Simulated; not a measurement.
**The 1T-ZrSe2 bilayer (AA) under a gate**

Wanted: Fermi level and gate voltage of the 1T-ZrSe2 bilayer (AA) as it is charged.

Main program and level: unnamed code; plane-wave DFT, PBE-D3(BJ), built-in PAW.

### 1. Set-up

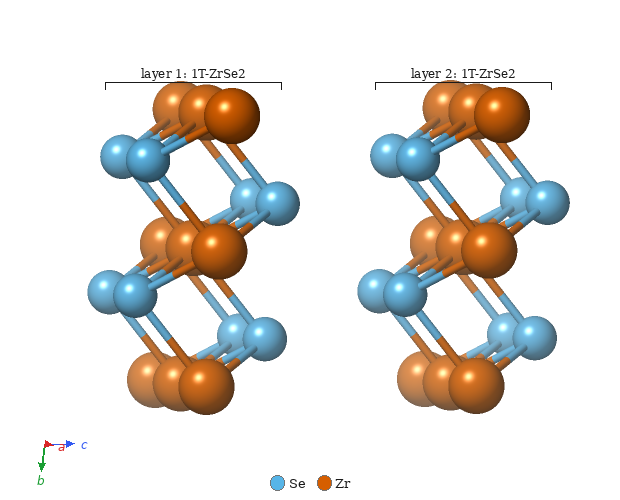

Start, viewed from the side, with the c axis across the page; selenium blue, zirconium orange. 2×2×1 cells are drawn. Some periodic images of atoms are drawn too.

The cell holds 6 atoms: 4 Se and 2 Zr. Cell: a = 3.800 Å, b = 3.800 Å, c = 51.027 Å, α = 90.0°, β = 90.0°, γ = 120.0°. Regions: layer 1: 1T-ZrSe2, 3 atoms (2 Se and 1 Zr); layer 2: 1T-ZrSe2, 3 atoms (2 Se and 1 Zr). Vacuum lies along c.

### 2. Relaxing the slab

The starting cell is a guess, so the in-plane lattice and the atoms are relaxed first, with the slab cut off from its images along the normal.

input.yaml reads:

```yaml
crystal:
  lattice:
    - [3.8, 0.0, 0.0]
    - [-1.9, 3.2908965344, 0.0]
    - [0.0, 0.0, 51.026692331]
  atoms:
    - { symbol: Se, position: [0.6666666667, 0.3333333333, 0.4017505165] }
    - { symbol: Zr, position: [0.0, 0.0, 0.4356871289] }
    - { symbol: Se, position: [0.3333333333, 0.6666666667, 0.4696237414] }
    - { symbol: Se, position: [0.6666666667, 0.3333333333, 0.5303762586] }
    - { symbol: Zr, position: [0.0, 0.0, 0.5643128711] }
    - { symbol: Se, position: [0.3333333333, 0.6666666667, 0.5982494835] }
  periodic: [true, true, false]
kpoints:
  mp_grid: { grid: [12, 12, 1] }
hamiltonian:
  xc: pbe
  dispersion: d3bj
scf:
  occupations: { method: fermi_dirac, width: 0.05 }
  convergence: { dr2_threshold: 1.0e-09 }
relax:
  f_tol: 0.004
  max_steps: 90
  cell: {}
output:
  write_potential: true
  write_density: true
  volumetric_format: npy
```

On the command line:

```
$ dft run input.yaml --threads 4 --pin off --max-ram 16384MiB --backend cpu --events-out ev --progress --plain --runs-dir out
```

Numbers of over 12 decimals in the logs are rounded to 6 here.

Output:

```text
Warning: relax.cell: scf.convergence.dr2_threshold = 1e-9 eV is looser than the 1.4960041513e-10 eV advised for a relaxation that steers and ends on the stress (1e-10 eV for each atom of the cell: 6, times the square of relax.cell.stress_2d_tol = 0.05 N/m over 20.0 Å (the atoms' height at the walk's start and 5 Å past either face), 2.497e-2 GPa, over a crystal's default 0.05). What an SCF threshold leaves in a stress goes as its square root, and in the free energy as the threshold itself, and one threshold admits the most on a small cell: [figures from the program's tests cut] Set scf.convergence.dr2_threshold to 1.4960041513e-10 eV or tighter. [rest of the remark cut]
Engine: dft, aarch64-unknown-linux-gnu
Pseudopotentials: kind: paw
Pseudopotential: Se, paw, valence charge 16, recommended cutoff 420 eV (normal), Se.paw
Pseudopotential: Zr, paw, valence charge 12, recommended cutoff 420 eV (normal), Zr.paw
Functional definition: PBE
  parameter kappa = 0.804
  parameter beta = 0.066725
  exchange = pbe_x(kappa = kappa, mu = beta*pi^2/3)
  correlation = pbe_c(beta = beta)
Crystal: 6 atoms, lattice volume = 638.110 Å³
Basis set: ecut = 420 eV, 12483 PW (Γ), exchange–correlation on 54×54×720 points (8 copies of the dense FFT grid, shifted against one another)
Bands: 53, of which v1, the nominal top of the filled ones, is band 44 counted from 1 (43 counted from 0)
Symmetry: 12 space group operations
Space group: P-3m1 (ITA 164), of the structure as read, at distance tolerance 8.6e-5 Å
k-points: 19 of 144
Non-local potential: Se, projectors of the file, l = 0: 2, l = 1: 2, l = 2: 3, l = 3: 1
Non-local potential: Zr, projectors of the file, l = 0: 3, l = 1: 2, l = 2: 2, l = 3: 2
PAW form: soft (Blöchl's): semilocal exchange-correlation on the pseudo side does not see the compensation charge
PAW one-centre angular grid: Se, 590 points (default); XC on 64 Gauss nodes
PAW one-centre angular grid: Zr, 590 points (default); XC on 64 Gauss nodes
Initial density: superposition of atomic densities (neutral atoms: chi_scale 0, normalization atom), corrected by the library's trained network
Initial wavefunctions: pseudopotential atomic-orbital guess
Functional: x = pbe(κ = 0.804, μ = 0.219515), c = pbe(β = 0.066725)
SCF iter   1: F=—  HF=-30253.556606 eV  |F-HF|=—  |Δ(HF+E_count)|=         —  Δρ=6.35e-4  dr2=7.56e-3  ethr=1.77e-3  ⟨swp⟩=11.2  Hψ=4567  notcnv=0  defer=11
preconditioner: auto → LDOS  [metal: Δε(μ)=0.082 eV  Ē_g=7.190 eV  σ=0.050 eV  W_gap=0.36  n_scr=72 (ndim 8)  ℏωp=8.3 eV  f_vac=0.735  D(μ)=0.52/eV (n_scr^D=6)  β→1.0]
SCF iter   2: F=—  HF=-30253.563567 eV  |F-HF|=—  |Δ(HF+E_count)|=   6.96e-3  Δρ=9.54e-4  dr2=6.40e-2  ethr=8.59e-6  ⟨swp⟩=4.0  Hψ=2695  notcnv=0  defer=43
SCF iter   3: F=—  HF=-30253.556789 eV  |F-HF|=—  |Δ(HF+E_count)|=   6.78e-3  Δρ=2.56e-4  dr2=2.07e-3  ethr=8.59e-6  ⟨swp⟩=3.2  Hψ=1709  notcnv=0  defer=43
SCF iter   4: F=—  HF=-30253.556572 eV  |F-HF|=—  |Δ(HF+E_count)|=   2.17e-4  Δρ=6.50e-5  dr2=6.88e-5  ethr=2.35e-6  ⟨swp⟩=2.5  Hψ=1305  notcnv=0  defer=43
SCF iter   5: F=—  HF=-30253.556534 eV  |F-HF|=—  |Δ(HF+E_count)|=   3.80e-5  Δρ=3.79e-5  dr2=3.93e-5  ethr=7.82e-8  ⟨swp⟩=3.1  Hψ=1668  notcnv=0  defer=43
SCF iter   6: F=—  HF=-30253.556533 eV  |F-HF|=—  |Δ(HF+E_count)|=   1.03e-6  Δρ=1.13e-5  dr2=2.17e-6  ethr=4.47e-8  ⟨swp⟩=2.8  Hψ=1346  notcnv=0  defer=43
SCF iter   7: F=—  HF=-30253.556584 eV  |F-HF|=—  |Δ(HF+E_count)|=   5.17e-5  Δρ=3.63e-6  dr2=2.16e-7  ethr=2.47e-9  ⟨swp⟩=2.8  Hψ=1463  notcnv=0  defer=39
SCF iter   8: F=—  HF=-30253.556584 eV  |F-HF|=—  |Δ(HF+E_count)|=   5.57e-8  Δρ=7.07e-7  dr2=3.41e-9  ethr=2.46e-10  ⟨swp⟩=3.1  Hψ=1613  notcnv=0  defer=39
SCF iter   9: F=-30253.556584 eV  HF=-30253.556584 eV  |F-HF|=5.82e-9  |Δ(HF+E_count)|=   1.39e-8  Δρ=2.35e-7  dr2=2.63e-10  ethr=1.14e-12  ⟨swp⟩=11.5  Hψ=7110  notcnv=0
SCF 1 converged in 9 iterations: F = -30253.556584 eV  dr2 = 2.63e-10
  greatest PAW one-centre occupation: 1.000 electrons in one spin orbital (limit 2), on the Se atom at site 3 (counted from 0), in its partial waves of l = 2
relax step   1: F+E_penalty+E_count = -30253.55658443 eV  Δ(F+E_penalty+E_count) = +0.000e0 eV  max|allowed force component| = 1.419e0 eV/Å  Δτ_max = 0.0000 Å  P = -7.734 N/m  Ω = 638.110 Å³  fix = [c, alpha, beta]  reactions: c -0.000 N/m  (9 SCF iters, accepted)
Crystal: 6 atoms, lattice volume = 627.208 Å³
Basis set: ecut = 420 eV, 12291 PW (Γ), exchange–correlation on 54×54×720 points (8 copies of the dense FFT grid, shifted against one another)
Initial density: handed on by an earlier stage of this run
Initial wavefunctions: those handed on with the density
iter 1 solved again at ethr=6.19e-4 eV; its pass at ethr=3.10e-3 eV (dr2=5.45e-1 eV) is discarded
SCF iter   1: F=—  HF=-30254.078502 eV  |F-HF|=—  |Δ(HF+E_count)|=         —  Δρ=4.69e-3  dr2=5.43e-1  ethr=6.19e-4  ⟨swp⟩=2.2  Hψ=5758  notcnv=0
preconditioner: auto → LDOS  [insulator: Δε(μ)=0.333 eV  Ē_g=7.593 eV  σ=0.050 eV  W_gap=0.93  n_scr=72 (ndim 8)  ℏωp=8.4 eV  f_vac=0.742  D(μ)=0.08/eV (n_scr^D=2)  ε∞_Penn≈2.2  β→1.0]
SCF iter   2: F=—  HF=-30254.570068 eV  |F-HF|=—  |Δ(HF+E_count)|=   4.92e-1  Δρ=9.94e-3  dr2=3.07e0  ethr=6.17e-4  ⟨swp⟩=5.4  Hψ=2379  notcnv=0  defer=8  recentre
preconditioner: auto → Resta (q_TF=auto, 1.967 Å⁻¹)  ε∞=2.1  [insulator: Δε(μ)=0.862 eV  Ē_g=8.098 eV  σ=0.050 eV  W_gap=1.00  n_scr=72 (ndim 8)  ℏωp=8.4 eV  f_vac=0.742  D(μ)=0.00/eV (n_scr^D=0)  ε∞_Penn≈2.1  vacuum switching on, ρ_ref=4.8e-3 e/Å³  β→0.5]
SCF iter   3: F=—  HF=-30253.979327 eV  |F-HF|=—  |Δ(HF+E_count)|=   5.91e-1  Δρ=1.26e-3  dr2=8.00e-3  ethr=6.17e-4  ⟨swp⟩=3.9  Hψ=2028  notcnv=0  defer=52
SCF iter   4: F=—  HF=-30253.980374 eV  |F-HF|=—  |Δ(HF+E_count)|=   1.05e-3  Δρ=5.30e-4  dr2=4.43e-3  ethr=9.09e-6  ⟨swp⟩=3.4  Hψ=2138  notcnv=0  defer=55
SCF iter   5: F=—  HF=-30253.979732 eV  |F-HF|=—  |Δ(HF+E_count)|=   6.42e-4  Δρ=2.13e-4  dr2=9.51e-4  ethr=5.04e-6  ⟨swp⟩=2.8  Hψ=1317  notcnv=0  defer=55
SCF iter   6: F=—  HF=-30253.979652 eV  |F-HF|=—  |Δ(HF+E_count)|=   8.05e-5  Δρ=1.28e-4  dr2=3.80e-4  ethr=1.08e-6  ⟨swp⟩=3.0  Hψ=1453  notcnv=0  defer=55
SCF iter   7: F=—  HF=-30253.979628 eV  |F-HF|=—  |Δ(HF+E_count)|=   2.38e-5  Δρ=4.24e-5  dr2=3.80e-5  ethr=4.32e-7  ⟨swp⟩=2.4  Hψ=1293  notcnv=0  defer=55
SCF iter   8: F=—  HF=-30253.979584 eV  |F-HF|=—  |Δ(HF+E_count)|=   4.37e-5  Δρ=1.79e-5  dr2=6.90e-6  ethr=4.32e-8  ⟨swp⟩=2.7  Hψ=1648  notcnv=0  defer=55
SCF iter   9: F=—  HF=-30253.979634 eV  |F-HF|=—  |Δ(HF+E_count)|=   5.01e-5  Δρ=3.82e-6  dr2=1.53e-7  ethr=7.84e-9  ⟨swp⟩=2.9  Hψ=1510  notcnv=0  defer=55
[...]
SCF iter   6: F=—  HF=-30254.061588 eV  |F-HF|=—  |Δ(HF+E_count)|=   1.81e-6  Δρ=7.27e-5  dr2=1.31e-5  ethr=7.20e-7  ⟨swp⟩=2.9  Hψ=1496  notcnv=0  defer=48
SCF iter   7: F=—  HF=-30254.061593 eV  |F-HF|=—  |Δ(HF+E_count)|=   5.49e-6  Δρ=1.68e-5  dr2=2.03e-6  ethr=1.49e-8  ⟨swp⟩=3.3  Hψ=1791  notcnv=0  defer=48
SCF iter   8: F=—  HF=-30254.061643 eV  |F-HF|=—  |Δ(HF+E_count)|=   4.92e-5  Δρ=4.21e-6  dr2=8.91e-8  ethr=2.30e-9  ⟨swp⟩=2.9  Hψ=1684  notcnv=0  defer=48
SCF iter   9: F=—  HF=-30254.061643 eV  |F-HF|=—  |Δ(HF+E_count)|=   9.96e-8  Δρ=8.31e-7  dr2=7.03e-9  ethr=1.01e-10  ⟨swp⟩=3.5  Hψ=2228  notcnv=0  defer=48
SCF iter  10: F=-30254.061643 eV  HF=-30254.061643 eV  |F-HF|=3.99e-9  |Δ(HF+E_count)|=   3.68e-9  Δρ=2.87e-7  dr2=8.05e-10  ethr=1.14e-12  ⟨swp⟩=11.4  Hψ=7151  notcnv=0
SCF 3 converged in 10 iterations: F = -30254.061643 eV  dr2 = 8.05e-10
relax step   3: F+E_penalty+E_count = -30254.06164277 eV  Δ(F+E_penalty+E_count) = -8.201e-2 eV  max|allowed force component| = 6.074e-2 eV/Å  Δτ_max = 0.1917 Å  P = -0.597 N/m  Ω = 622.194 Å³  energy of the carried Pulay correction = +3.255e-4 eV  fix = [c, alpha, beta]  reactions: c -0.000 N/m  (10 SCF iters, accepted)
[...]
relax step   4: F+E_penalty+E_count = -30254.06122903 eV  Δ(F+E_penalty+E_count) = +4.137e-4 eV  max|allowed force component| = 1.435e-1 eV/Å  Δτ_max = 0.1938 Å  P = +0.079 N/m  Ω = 618.420 Å³  energy of the carried Pulay correction = +4.039e-4 eV  fix = [c, alpha, beta]  (10 SCF iters, rejected (line search))
[...]
relax step   5: F+E_penalty+E_count = -30254.07307451 eV  Δ(F+E_penalty+E_count) = -1.143e-2 eV  max|allowed force component| = 2.419e-2 eV/Å  Δτ_max = 0.0799 Å  P = -0.012 N/m  Ω = 619.937 Å³  energy of the carried Pulay correction = +3.723e-4 eV  fix = [c, alpha, beta]  reactions: c -0.000 N/m  (10 SCF iters, accepted)
[...]
relax step   6: F+E_penalty+E_count = -30254.07417306 eV  Δ(F+E_penalty+E_count) = -1.099e-3 eV  max|allowed force component| = 2.507e-3 eV/Å  Δτ_max = 0.0254 Å  P = -0.010 N/m  Ω = 619.767 Å³  energy of the carried Pulay correction = +3.759e-4 eV  fix = [c, alpha, beta]  reactions: c -0.000 N/m  (9 SCF iters, accepted)
[...]
relax step   7: F+E_penalty+E_count = -30254.07420623 eV  Δ(F+E_penalty+E_count) = -3.317e-5 eV  max|allowed force component| = 4.719e-4 eV/Å  Δτ_max = 0.0058 Å  P = +0.000 N/m  Ω = 619.744 Å³  energy of the carried Pulay correction = +3.763e-4 eV  fix = [c, alpha, beta]  reactions: c +0.000 N/m  (8 SCF iters, accepted)
Initial wavefunctions: pseudopotential atomic-orbital guess (no wavefunctions were taken with the density)
iter 1 solved again at ethr=1.08e-6 eV; its pass at ethr=3.10e-3 eV (dr2=9.54e-4 eV) is discarded
SCF iter   1: F=—  HF=-30254.073737 eV  |F-HF|=—  |Δ(HF+E_count)|=         —  Δρ=1.23e-5  dr2=1.40e-7  ethr=1.08e-6  ⟨swp⟩=5.5  Hψ=8189  notcnv=0
eigensolver tolerance schedule: the retry pair's looser diagonalisation over-reported the residual by 6810.16 of it (diagonalisation noise at an unbounded share of the residual, at the tolerance the schedule requests for it); recorded, not acted on — ethr = c·dr2/N_el stays at c = 1.0e-1
preconditioner: auto → LDOS  [insulator: Δε(μ)=0.267 eV  Ē_g=7.695 eV  σ=0.050 eV  W_gap=0.86  n_scr=62 (ndim 8)  ℏωp=8.4 eV  f_vac=0.749  D(μ)=0.12/eV (n_scr^D=2)  ε∞_Penn≈2.2  β→1.0]
SCF iter   2: F=—  HF=-30254.073778 eV  |F-HF|=—  |Δ(HF+E_count)|=   4.09e-5  Δρ=3.30e-6  dr2=1.44e-7  ethr=1.59e-10  ⟨swp⟩=5.0  Hψ=3323  notcnv=0
SCF iter   3: F=—  HF=-30254.073778 eV  |F-HF|=—  |Δ(HF+E_count)|=   8.40e-8  Δρ=2.27e-6  dr2=1.09e-7  ethr=1.59e-10  ⟨swp⟩=2.8  Hψ=1961  notcnv=0
SCF iter   4: F=—  HF=-30254.073778 eV  |F-HF|=—  |Δ(HF+E_count)|=   1.48e-8  Δρ=7.79e-7  dr2=6.35e-9  ethr=1.24e-10  ⟨swp⟩=2.8  Hψ=1510  notcnv=0
SCF iter   5: F=-30254.073778 eV  HF=-30254.073778 eV  |F-HF|=4.07e-10  |Δ(HF+E_count)|=  6.73e-10  Δρ=2.34e-7  dr2=3.85e-10  ethr=1.14e-12  ⟨swp⟩=14.6  Hψ=8148  notcnv=0
SCF 8 converged in 5 iterations: F = -30254.073778 eV  dr2 = 3.85e-10
relax step   8: F+E_penalty+E_count = -30254.07377793 eV  Δ(F+E_penalty+E_count) = +4.283e-4 eV  max|allowed force component| = 4.256e-4 eV/Å  Δτ_max = 0.0000 Å  P = +0.002 N/m  Ω = 619.744 Å³  fix = [c, alpha, beta]  reactions: c +0.000 N/m  stress off target by 2.01e-3 N/m on what of the cell is left free  SCF on the basis re-selected at this cell (its energy is not comparable with the rows above)  (5 SCF iters)
basis re-selected at this cell: Δ(F+E_penalty+E_count) = +4.283e-4 eV, ΔP = +0.002 N/m vs the last step (what re-selecting the basis moved, of the pressure what is left beyond the Pulay correction that the steps carried, after the strain that the cell walked since its last selection, with what the two solves' SCF thresholds leave and, on support functions, any second-order correction that the steps lacked; it is no m [...]
SCF converged after 5 iterations
Free energy (F): -30254.073778 eV
Harris-Foulkes:  -30254.073778 eV  (|F-HF|=4.07e-10)
Internal energy: -30254.072437 eV  (E = F + TS)
E sigma→0 (E₀):  -30254.073107 eV
Entropy (-TS):   -0.001341 eV (-0.223 meV/atom)
Fermi energy:    -5.380976 eV
--- Per-component energies (eV) ---
  E_band       = -3047.857779
  E_kinetic    = 1141.395398
  E_local      = -524438.323777  (includes V_loc(G=0)·N_el)
  E_nonlocal   = -2228.064453
  E_hartree    = 261267.783470
  E_xc         = -742.720051
  E_vxc        = -777.745900  (∫ρ·V_xc dr)
  E_paw        = -13550.580848  (= ΣΔE_a)
  E_vpaw       = 719.321208  (= ΣTr[D̂ρ^β])
  E_aug_tail   = -0.002320  (compensation charges beyond the density's cutoff)
  E_ewald      = 248298.454073
  E_disp       = -2.013929  (pairwise vdW)
  E_smearing   = -0.001341  (= −TS)
  E_closure    = -0.000000  (closes the sum)
  Σ components = -30254.073778   (vs F -30254.073778, Δ=0.00e0)
--- Forces (eV/Å), atoms counted from 1 ---
  atom   1  Se    -0.00000000    -0.00000000     0.00008051
  atom   2  Zr    -0.00000000     0.00000000    -0.00042559
  atom   3  Se     0.00000000     0.00000000    -0.00034719
  atom   4  Se     0.00000000    -0.00000000     0.00034719
  atom   5  Zr     0.00000000    -0.00000000     0.00042559
  atom   6  Se    -0.00000000     0.00000000    -0.00008051
  max |Σ_I F_I| component: 9.25e-18 eV/Å
--- 2D stress c σ (N/m, compression-positive) ---
        0.002006      -0.000000       0.000000
        0.000000       0.002006       0.000000
        0.000000       0.000000       0.000000
  P = ½ c Tr σ = 0.0020 N/m
--- Band table (eV; the first three rows and the last of 19) ---
  k-point 0: bands = [... 40 lower, -5.6181, -5.6181, -5.4892, -5.4892, -4.4296, -4.4296, -4.4102, -4.4102, ... 5 higher]
  k-point 1: bands = [... 40 lower, -6.0883, -5.9719, -5.8856, -5.7464, -4.3653, -4.3494, -4.1458, -4.1230, ... 5 higher]
  k-point 2: bands = [... 40 lower, -6.5831, -6.3064, -6.1540, -5.9888, -4.5079, -4.4867, -3.6767, -3.6538, ... 5 higher]
  k-point 18: bands = [... 40 lower, -7.8203, -7.6480, -7.6480, -7.4182, -3.6163, -3.5870, -3.2640, -3.2640, ... 5 higher]
  the weakly bound empty levels are not read free of the cell's end (no_gap_told)
--- Relaxed structure (7 steps of the walk, 6 accepted, 1 SCFs on fresh bases) ---
  F+E_penalty+E_count = -30254.07377793 eV   max|allowed force component| = 4.256e-4 eV/Å   (the final SCF, on the basis selected at the relaxed cell)
  cell:  # Å, volume = 619.7444 Å³
    - [3.744918, 0.0, 0]
    - [-1.872459, 3.243194, 0]
    - [0, 0, 51.026692331]
  atoms:
    - { symbol: Se, position: [0.666667, 0.333333, 0.409369] }
    - { symbol: Zr, position: [8.625748693167782e-18, 0, 0.440698] }
    - { symbol: Se, position: [0.333333, 0.666667, 0.471950] }
    - { symbol: Se, position: [0.666667, 0.333333, 0.528050] }
    - { symbol: Zr, position: [-8.62574869316778e-18, 0, 0.559302] }
    - { symbol: Se, position: [0.333333, 0.666667, 0.590631] }
```

It took 84 s on 4 threads of Arm Neoverse V1, shared host; peak memory 1.5 GiB.

Relaxation path:

| step | energy less that of the first step (eV) | largest force component (eV/Å) | volume (Å³) |
| --- | --- | --- | --- |
| 1 | 0.0000 | 1.4188 | 638.11 |
| 2 | -0.4230 | 0.5194 | 627.21 |
| 3 | -0.5051 | 0.0607 | 622.19 |
| 4 | -0.5046 | 0.1435 | 618.42 |
| 5 | -0.5165 | 0.0242 | 619.94 |
| 6 | -0.5176 | 0.0025 | 619.77 |
| 7 | -0.5176 | 0.0005 | 619.74 |
| 8* | -0.5172 | 0.0004 | 619.74 |

Relaxation steps marked * repeat the geometry before them on a plane-wave basis chosen anew for their cell, so energy and pressure can jump there. Relaxation step 4 was tried and not accepted.

Forces are held to the 12 operations that the run works with; a distortion that breaks them can't arise in this run.

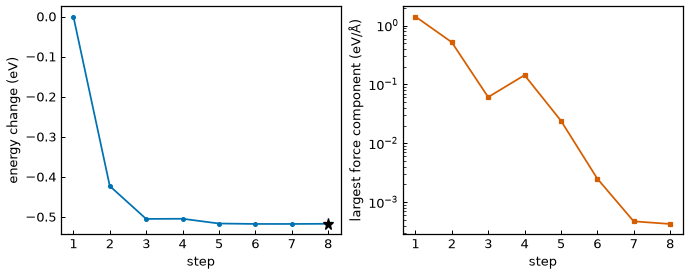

Energy and largest force along the relaxation. Stars mark steps on a basis chosen anew.

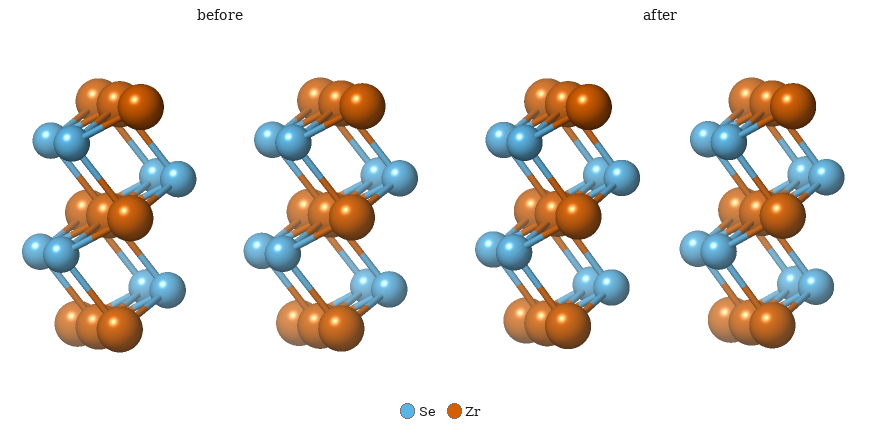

Before and after, at one scale.

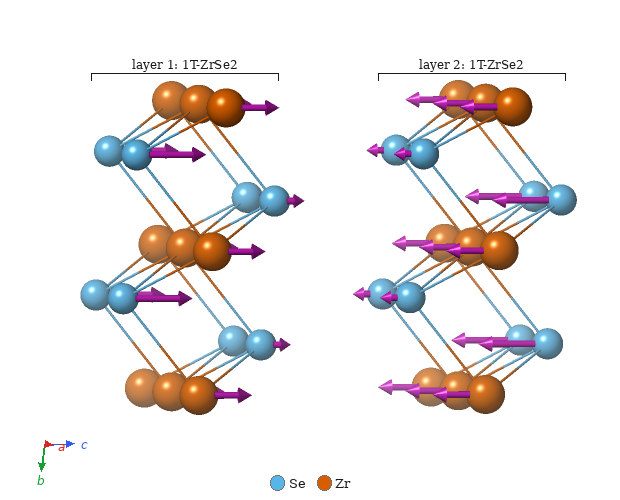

Displacements in the relaxation, exaggerated, measured against the changing cell; the longest in the cell stands for 0.39 Å. 2×2×1 cells are drawn. Some periodic images of atoms are drawn too.

| cell as run | before | after | change |
| --- | --- | --- | --- |
| a (Å) | 3.800 | 3.745 | -1.4 % |
| b (Å) | 3.800 | 3.745 | -1.4 % |

The atoms that moved most (Å, along periodic axes as changes of fractional coordinates times the final cell, across vacuum about the mean position):

| atom | dx | dy | dz | length |
| --- | --- | --- | --- | --- |
| Se6 | 0.000 | 0.000 | -0.389 | 0.389 |
| Se1 | 0.000 | 0.000 | 0.389 | 0.389 |
| Zr5 | 0.000 | 0.000 | -0.256 | 0.256 |
| Zr2 | 0.000 | 0.000 | 0.256 | 0.256 |
| Se3 | 0.000 | 0.000 | 0.119 | 0.119 |
| Se4 | 0.000 | 0.000 | -0.119 | 0.119 |

The relaxed structure:

```xyz
6
Lattice="3.7449 0.0000 0.0000 -1.8725 3.2432 0.0000 0.0000 0.0000 51.0267" Properties=species:S:1:pos:R:3
Se    1.8725    1.0811   20.8887
Zr    0.0000    0.0000   22.4874
Se    0.0000    2.1621   24.0821
Se    1.8725    1.0811   26.9446
Zr    0.0000    0.0000   28.5393
Se    0.0000    2.1621   30.1379
```

This step gave:

* energy at zero smearing: -30254.0731 eV

The lattice constant a goes from 3.800 to 3.745 Å.

(Continued in part 2 of 3.)

[Logs are printed without paths, hosts, clocks, repeated set-up lines and the standing remarks that a program may print on its own settings, such as how far it seeks lower states.]

[Hosts, paths, dates, database ids (printed as entryN), source tags and the programs' standing remarks are cut or masked in the printed files.]

[Maps of the electrostatic potential energy from the program leave out the sawtooth potential of an applied field or a dipole correction, so their vacuum need not be flat; planar profiles and work functions include it.]
